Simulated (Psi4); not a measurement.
**AlNH3SO3 (charge −1): interaction calculation (part 1 of 2)**

AlNH3SO3, charge −1, SMILES O=[N+]([O-])[O-].[AlH2][SH], computed with B2PLYP/3-21G, RKS (Psi4 1.11).

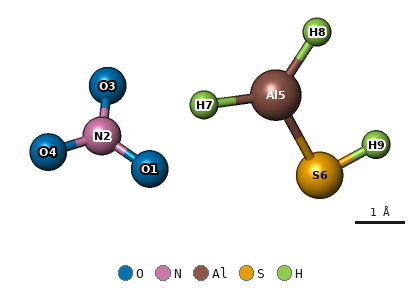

Fig. 1: The structure as given in the input (ball-and-stick view, seen at a tilt; atoms are numbered from 1 in the order of the input). Sticks mark near contacts.

Input file (job.in)
```
memory 1600 mb

molecule dimer {
  -1 1
  O      0.295750     0.520330     1.080370
  N     -0.005970    -0.003400     0.003140
  O      0.467940    -1.101740    -0.303400
  O     -0.757710     0.584820    -0.780120
  --
  0 1
  Al     1.885440    -2.598310     2.971250
  S      0.947370    -2.722100     4.936520
  H      1.001660    -2.008880     1.803560
  H      3.377230    -3.093700     2.805470
  H      2.037340    -3.248870     5.520340
  symmetry c1
  no_reorient
  no_com
}

set {
  reference rks
  freeze_core true
}

e, wfn = energy('b2plyp/3-21G', bsse_type='cp', return_wfn=True)
print_variables()
```

Hardware: 1 thread of AMD EPYC (Zen 3), 24 GiB of memory available, shared host.

Run as:
```bash
psi4 job.in job.out -n 1
```

What the program printed
```
Psi4 1.11 release

  //>>>>>>>>>>>>>>>>>>>>>>>>>>>>>>>>>>>//
  //   ManyBody Setup: N-Body Levels 2 //
  //<<<<<<<<<<<<<<<<<<<<<<<<<<<<<<<<<<<//

    Model chemistry "(auto)" (§A):          3
        Number of 1-body computations:      2 (nocp: 0, cp: 2, vmfc_compute: 0)
        Number of 2-body computations:      1 (nocp: 0, cp: 1, vmfc_compute: 0)

    -----------------------------------------------------------------------
                               Psi4 1.11 release

    h
    h
    h

    -----------------------------------------------------------------------

    Memory:     1.5 GiB
    Threads:    1
                ecpint, einsums, f̶o̶r̶t̶e̶, gauxc, gcp, g̶d̶m̶a̶, geometric, g̶p̶u̶_̶d̶f̶c̶c̶,
                i̶n̶t̶e̶g̶r̶a̶t̶o̶r̶x̶x̶, i̶p̶i̶, libefp, m̶d̶i̶, m̶p̶2̶d̶, m̶r̶c̶c̶, ooo,
                o̶p̶e̶n̶f̶e̶r̶m̶i̶o̶n̶p̶s̶i̶4̶, pcmsolver, p̶s̶i̶4̶f̶o̶c̶k̶c̶i̶, p̶s̶i̶x̶a̶s̶,
                p̶y̶e̶i̶n̶s̶u̶m̶s̶, r̶e̶s̶p̶, s̶i̶m̶i̶n̶t̶, s̶n̶s̶m̶p̶2̶,
                v̶2̶r̶d̶m̶_̶c̶a̶s̶s̶c̶f̶

   => Loading Basis Set <=

    Name: 3-21G
    Role: ORBITAL
    Keyword: BASIS

         ---------------------------------------------------------
                                   SCF
                              RKS Reference
                        1 Threads,   1525 MiB Core
         ---------------------------------------------------------

  ==> Geometry <==

    Molecular point group: c1
    Full point group: C1

    Geometry (in Bohr), charge = 0, multiplicity = 1:

       Center              X                  Y                   Z               Mass
    ------------   -----------------  -----------------  -----------------  -----------------
      Gh(O)           0.558886501604     0.983281194860     2.041603414161    15.994914619570
      Gh(N)          -0.011281664969    -0.006425068827     0.005933740034    14.003074004430
      Gh(O)           0.884278443147    -2.081986861462    -0.573342906464    15.994914619570
      Gh(O)          -1.431864382521     1.105149632690    -1.474213144992    15.994914619570
         AL           3.562965225983    -4.910094289038     5.614848750267    26.981538530000
         S            1.790269839475    -5.144023486109     9.328670812845    31.972071174400
         H            1.892863070826    -3.796233018910     3.408234450831     1.007825032230
         H            6.382039762680    -5.846245714329     5.301569953188     1.007825032230
         H            3.850014624440    -6.139474517216    10.431930719410     1.007825032230

  Running in c1 symmetry.

  Rotational constants: A =      0.18895  B =      0.01025  C =      0.00992 [cm^-1]
  Rotational constants: A =   5664.67106  B =    307.20322  C =    297.28244 [MHz]
  Nuclear repulsion =   73.814761096582529

  Charge       = 0
  Multiplicity = 1
  Electrons    = 32
  Nalpha       = 16
  Nbeta        = 16

  ==> Algorithm <==

  SCF Algorithm Type is DF.
  DIIS enabled.
  MOM disabled.
  Fractional occupation disabled.
  Guess Type is SAD.
  Energy threshold   = 1.00e-06
  Density threshold  = 1.00e-06
  Integral threshold = 1.00e-12

  ==> Primary Basis <==

  Basis Set: 3-21G
    Blend: 3-21G
    Number of shells: 40
    Number of basis functions: 68
    Number of Cartesian functions: 68
    Spherical Harmonics?: false
    Max angular momentum: 1

  ==> DFT Potential <==

   => LibXC <=

    Version 7.1.2

   => Composite Functional: B2PLYP <=

    B2PLYP Double Hybrid Exchange-Correlation Functional

    Deriv               =              1
    GGA                 =           TRUE
    Meta                =          FALSE

    Exchange Hybrid     =           TRUE
    MP2 Hybrid          =           TRUE

   => Exchange Functionals <=

    0.4700     XC_GGA_X_B88

   => Exact (HF) Exchange <=

    0.5300               HF

   => Correlation Functionals <=

    0.7300     XC_GGA_C_LYP

   => MP2 Correlation <=

    0.2700       MP2

   => LibXC Density Thresholds  <==

    XC_GGA_C_LYP:  1.00E-14
    XC_GGA_X_B88:  1.00E-15

   => Molecular Quadrature <=

    Radial Scheme          =       TREUTLER
    Pruning Scheme         =           NONE
    Nuclear Scheme         =       TREUTLER

    Blocking Scheme        =         OCTREE
    BS radius alpha        =              1
    Pruning alpha          =              1
    Radial Points          =             75
    Spherical Points       =            302
    Total Points           =         195622
    Total Blocks           =           1541
    Max Points             =            256
    Max Functions          =             56
    Weights Tolerance      =       1.00E-15

   => Loading Basis Set <=

    Name: (3-21G AUX)
    Role: JKFIT
    Keyword: DF_BASIS_SCF

  ==> Integral Setup <==

  DFHelper Memory: AOs need 0.026 GiB; user supplied 0.901 GiB.
  SCF_SUBTYPE=INCORE selected. In-core MEM_DF algorithm will be used.
  Using in-core AOs.

  ==> MemDFJK: Density-Fitted J/K Matrices <==

    J tasked:                   Yes
    K tasked:                   Yes
    wK tasked:                   No
    Memory [MiB]:               922
    Algorithm:                 Core
    Schwarz Cutoff:           1E-12
    Mask sparsity (%):      20.7180
    Fitting Condition:        1E-10

   => Auxiliary Basis Set <=

  Basis Set: (3-21G AUX)
    Blend: DEF2-UNIVERSAL-JKFIT
    Number of shells: 194
    Number of basis functions: 742
    Number of Cartesian functions: 742
    Spherical Harmonics?: false
    Max angular momentum: 4

  Cached 100.0% of DFT collocation blocks in 0.217 [GiB].

  Minimum eigenvalue in the overlap matrix is 2.8924001843E-02.
  Reciprocal condition number of the overlap matrix is 8.0748255090E-03.
    Using symmetric orthogonalization.

  ==> Pre-Iterations <==

  SCF Guess: Superposition of Atomic Densities via on-the-fly atomic UHF (no occupation information).

   -------------------------
    Irrep   Nso     Nmo
   -------------------------
     A         68      68
   -------------------------
    Total      68      68
   -------------------------

  ==> Iterations <==

                           Total Energy        Delta E     RMS |[F,P]|

   @DF-RKS iter SAD:  -638.31740225107058   -6.38317e+02   0.00000e+00
   @DF-RKS iter   1:  -638.73741388612689   -4.20012e-01   3.62016e-03 DIIS/ADIIS
   @DF-RKS iter   2:  -638.75816910964329   -2.07552e-02   2.68346e-03 DIIS/ADIIS
   @DF-RKS iter   3:  -638.77973009818209   -2.15610e-02   1.92687e-04 DIIS/ADIIS
   @DF-RKS iter   4:  -638.77987569180982   -1.45594e-04   1.82961e-05 DIIS
   @DF-RKS iter   5:  -638.77987807931663   -2.38751e-06   3.89379e-06 DIIS
   @DF-RKS iter   6:  -638.77987818826000   -1.08943e-07   8.49641e-07 DIIS
  Energy and wave function converged.

  ==> Post-Iterations <==

   Electrons on quadrature grid:
      Ntotal   =   32.0000026617 ; deviation = 2.662e-06

    Orbital Energies [Eh]
    ---------------------

    Doubly Occupied:

       1A    -89.519768     2A    -56.679077     3A     -8.305937
       4A     -6.152349     5A     -6.148614     6A     -6.145246
       7A     -4.453015     8A     -2.900644     9A     -2.899648
      10A     -2.897196    11A     -0.841304    12A     -0.507118
      13A     -0.455828    14A     -0.375997    15A     -0.354599
      16A     -0.325714

    Virtual:

      17A     -0.022180    18A      0.048010    19A      0.095331
      20A      0.114018    21A      0.150217    22A      0.205762
      23A      0.261853    24A      0.270488    25A      0.301999
      26A      0.341859    27A      0.487303    28A      0.510766
      29A      0.582185    30A      0.619414    31A      0.630724
      32A      0.649205    33A      0.736136    34A      0.778056
      35A      0.813144    36A      0.814639    37A      0.948769
      38A      0.958461    39A      1.052593    40A      1.098310
      41A      1.176102    42A      1.196203    43A      1.212939
      44A      1.249124    45A      1.331194    46A      1.550510
      47A      1.643149    48A      1.656673    49A      3.250772
      50A      4.411018    51A      4.498330    52A      4.512514
      53A      4.788785    54A      4.963384    55A      4.964155
      56A      6.475200    57A      6.482506    58A      6.489272
      59A      6.513908    60A      6.530302    61A      6.540060
      62A      6.626610    63A      6.786265    64A      6.795794
      65A     25.412467    66A     33.868591    67A     33.904278
      68A     33.917715

    Final Occupation by Irrep:
              A
    DOCC [    16 ]
    NA   [    16 ]
    NB   [    16 ]

  @DF-RKS Final Energy:  -638.77987818826000

   => Energetics <=

    Nuclear Repulsion Energy =             73.8147610965825294
    One-Electron Energy =               -1031.8132738508415969
    Two-Electron Energy =                 340.8555791940337372
    DFT Exchange-Correlation Energy =     -21.6369446280346338
    Empirical Dispersion Energy =           0.0000000000000000
    VV10 Nonlocal Energy =                  0.0000000000000000
    Total Energy =                       -638.7798781882599997

Computation Completed

Properties will be evaluated at   0.000000,   0.000000,   0.000000 [a0]

Properties computed using the SCF density matrix

 Multipole Moments:

 ------------------------------------------------------------------------------------
     Multipole            Electronic (a.u.)      Nuclear  (a.u.)        Total (a.u.)
 ------------------------------------------------------------------------------------

 L = 1.  Multiply by 2.5417464519 to convert [e a0] to [Debye]
 Dipole X            :        -86.4038760           87.0877828            0.6839068
 Dipole Y            :        161.7556965         -161.9175548           -0.1618583
 Dipole Z            :       -241.7578562          241.3935019           -0.3643543
 Magnitude           :                                                    0.7916317

 ------------------------------------------------------------------------------------

	total time  =          6 seconds =       0.10 minutes

   => Loading Basis Set <=

    Name: (3-21G AUX)
    Role: RIFIT
    Keyword: DF_BASIS_MP2

	 --------------------------------------------------------
	                          DF-MP2
	      2nd-Order Density-Fitted Moller-Plesset Theory
	              RMP2 Wavefunction,   1 Threads

	 --------------------------------------------------------

   => Auxiliary Basis Set <=

  Basis Set: (3-21G AUX)
    Blend: DEF2-SVP-RI
    Number of shells: 122
    Number of basis functions: 358
    Number of Cartesian functions: 411
    Spherical Harmonics?: true
    Max angular momentum: 3

	 --------------------------------------------------------
	                 NBF =    68, NAUX =   358
	 --------------------------------------------------------
	   CLASS    FOCC     OCC    AOCC    AVIR     VIR    FVIR
	   PAIRS      10      16       6      52      52       0
	 --------------------------------------------------------

	-----------------------------------------------------------
	 ==================> DF-MP2 Energies <====================
	-----------------------------------------------------------
	 Reference Energy          =    -638.7798781882599997 [Eh]
	 Singles Energy            =      -0.0000000000000000 [Eh]
	 Same-Spin Energy          =      -0.0183433673826838 [Eh]
	 Opposite-Spin Energy      =      -0.1010155481443781 [Eh]
	 Correlation Energy        =      -0.1193589155270619 [Eh]
	 Total Energy              =    -638.8992371037870726 [Eh]
	-----------------------------------------------------------
	 ================> DF-SCS-MP2 Energies <==================
	-----------------------------------------------------------
	 SCS Same-Spin Scale       =       0.3333333333333333 [-]
	 SCS Opposite-Spin Scale   =       1.2000000000000000 [-]
	 SCS Same-Spin Energy      =      -0.0061144557942279 [Eh]
	 SCS Opposite-Spin Energy  =      -0.1212186577732537 [Eh]
	 SCS Correlation Energy    =      -0.1273331135674816 [Eh]
	 SCS Total Energy          =    -638.9072113018274877 [Eh]
	-----------------------------------------------------------

    B2PLYP Energy Summary
    ---------------------
    DFT Reference Energy                  =  -638.7798781882599997
    Scaled MP2 Correlation                =    -0.0322269071923067
    @Final double-hybrid DFT total energy =  -638.8121050954523525

	total time  =          0 seconds =       0.00 minutes

    Psi4 run time: 0:00:05.45

    -----------------------------------------------------------------------
                               Psi4 1.11 release

    h
    h
    h

    -----------------------------------------------------------------------
```

The Psi4 run behind this (9 atoms in its input) took 20 s of wall time on one thread of AMD EPYC 7B13 (Zen 3). The machine was shared with other jobs, which can slow a run.
